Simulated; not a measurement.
# BClH5NS: the cost of one run

All numbers below are computed with an electronic-structure code (RKS PBE0-D4/6-31G*).

## 1. Starting point

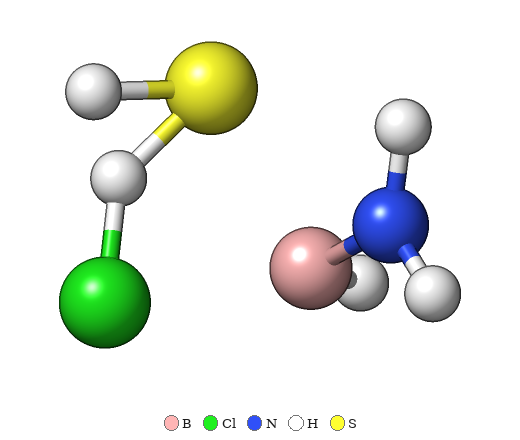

The starting structure, seen from a chosen angle (boron pink, chlorine green, nitrogen blue, hydrogen white, sulfur yellow).

Coordinates:

```xyz
9

B     0.0000    0.0000    0.0000
Cl    0.0000    0.0000    2.2100
N     1.3423    0.0000   -0.7750
H     1.8089   -0.9179   -1.0268
H     1.7937    0.9179   -1.0532
H    -1.0305    0.0000   -0.5950
S     0.0982    2.0760    0.6906
H     0.6507    2.1151    1.9763
H     0.0608    1.2857    1.8263
```

## 2. A restrained relaxation towards end A

Springs on the bonds that form and break draw the guess towards this end; the thresholds are loose.

input.yaml

```yaml
crystal:
  periodic: [false, false, false]
  atoms:
    - { symbol: B, position_ang: [0.0, 0.0, 0.0] }
    - { symbol: Cl, position_ang: [0.0, 0.0, 2.21] }
    - { symbol: "N", position_ang: [1.3423, 0.0, -0.775] }
    - { symbol: H, position_ang: [1.8089, -0.9179, -1.0268] }
    - { symbol: H, position_ang: [1.7937, 0.9179, -1.0532] }
    - { symbol: H, position_ang: [-1.0305, 0.0, -0.595] }
    - { symbol: S, position_ang: [0.0982, 2.076, 0.6906] }
    - { symbol: H, position_ang: [0.6507, 2.1151, 1.9763] }
    - { symbol: H, position_ang: [0.0608, 1.2857, 1.8263] }
basis:
  gaussian: { orbitals: "6-31G*" }
hamiltonian:
  xc: pbe0
  dispersion: d4
relax:
  f_tol: 0.15
  max_steps: 25
  restrain:
    - { distance: [0, 6], at: 3.09, k: 30.0 }
    - { distance: [8, 1], at: 2.57, k: 30.0 }
    - { distance: [0, 1], at: 1.86, k: 30.0 }
    - { distance: [8, 6], at: 1.4, k: 30.0 }
output:
  orbitals: {}
```

The run is started by

```sh
> dft run input.yaml --threads 1 --pin off --max-ram 2048MiB --backend cpu --events-out ev --progress --plain --runs-dir out
```

What time and memory should one allow on 1 thread of AMD EPYC 9R45 (Zen 5), shared host?

About 18 s, with a peak of 0.18 GiB.
